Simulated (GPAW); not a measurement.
## Run report: SiPH3Cl, calculation of the molecule and its ions

System: SiPH3Cl, multiplicity 2, SMILES P[SiH]Cl.
Method: RPBE/real-space grid, UKS, scalar-relativistic datasets (GPAW 26.7.0).

The geometry comes from this level: GFN2-xTB.

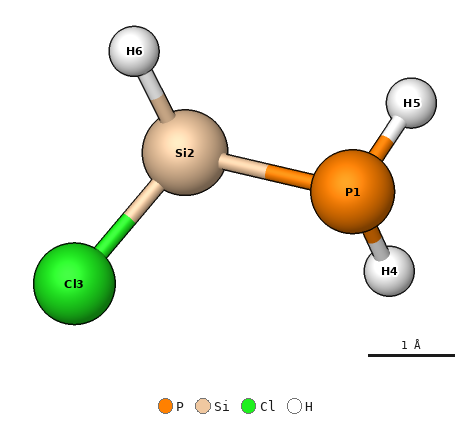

**Figure 1.** The input geometry (ball-and-stick view, seen on its broad side; atoms are numbered from 1 in the order of the input). Bond lengths as drawn: Cl–Si 2.03 Å, H–P 1.38 to 1.39 Å, H–Si 1.47 Å and P–Si 2.24 Å.

### Input file (run.py)
```python
from ase.io import read
from gpaw import GPAW

atoms = read('run.sdf')
atoms.center(vacuum=4.5)

energies = {}
for name, charge, unpaired in [('neutral', 0, 1), ('oxidised', 1, 0)]:
    atoms.set_initial_magnetic_moments([unpaired / len(atoms)] * len(atoms))
    calc = GPAW(mode='fd',
                h=0.18,
                xc='RPBE',
                charge=charge,
                occupations={'name': 'fermi-dirac', 'width': 0.01, 'fixmagmom': unpaired > 0},
                maxiter=100,
                symmetry='off',
                txt=f'{name}.txt')
    atoms.calc = calc
    energies[name] = atoms.get_potential_energy()
    print(f'{name:10} {energies[name]:12.5f} eV')

ip = energies['oxidised'] - energies['neutral']
print(f'Vertical IP: {ip:.3f} eV')
```

### File run.sdf
```

     RDKit          3D

  6  5  0  0  0  0  0  0  0  0999 V2000
   -0.4161    0.3396   -1.1494 P   0  0  0  0  0  0  0  0  0  0  0  0
    0.3629   -0.1321    0.8959 Si  0  0  0  0  0  3  0  0  0  0  0  0
    1.4531   -1.8456    0.8205 Cl  0  0  0  0  0  0  0  0  0  0  0  0
   -1.4148   -0.6221   -1.1567 H   0  0  0  0  0  0  0  0  0  0  0  0
   -1.2797    1.3338   -0.7221 H   0  0  0  0  0  0  0  0  0  0  0  0
    1.2947    0.9264    1.3117 H   0  0  0  0  0  0  0  0  0  0  0  0
  2  1  1  0
  3  2  1  0
  4  1  1  0
  5  1  1  0
  6  2  1  0
M  RAD  1   2   2
M  END
$$$$
```

Launched with:
```bash
python3 -u run.py | tee run.out
```

### What the program printed
```
neutral       -22.10248 eV
oxidised      -14.25242 eV
Vertical IP: 7.850 eV
```

### Summary

| quantity | value |
| --- | --- |
| outcome | converged |
| ionisation energy | 7.85 eV |
| hardware | 1 thread of Arm Neoverse V2, 24 GiB of memory available, shared host |
| wall time | 57 s |
| peak memory | 0.94 GiB |
